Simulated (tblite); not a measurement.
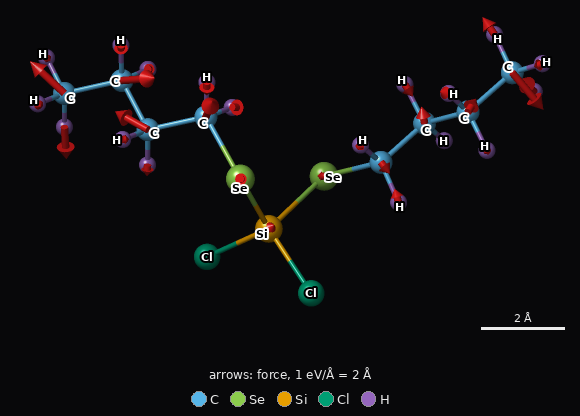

Starting geometry of C8H18Cl2Se2Si with the computed forces as red arrows. The picture is a ball-and-stick view, seen face on.

Theory: GFN2-xTB geometry optimisation, gas phase (tblite 0.8.0). 

What follows when this structure is relaxed?

Answer. It isn't relaxed: the largest force vector, on a C atom, is 0.75 eV/Å. The final displacements have little in common with the starting forces (cosine between the two patterns 0.11). The atom that moves furthest after the best rigid fit is an H atom (0.097 Å). Largest moves by element: H 0.097 Å, Cl 0.062 Å, C 0.058 Å, Se 0.048 Å, Si 0.022 Å. Among the contacts that change: C–H 1.074 → 1.088 Å, C–C 1.541 → 1.527 Å, C–C 1.505 → 1.516 Å, Se–Si 2.309 → 2.301 Å. After 55 geometry steps the energy has fallen by 0.65 kcal/mol.

Time and hardware: the GFN2-xTB geometry optimisation behind this (31 atoms in its input) needed 1.5 s of wall time on 2 threads of Intel Xeon Platinum 8488C, with a peak memory of 0.19 GiB. The host was shared, so the time is rough.
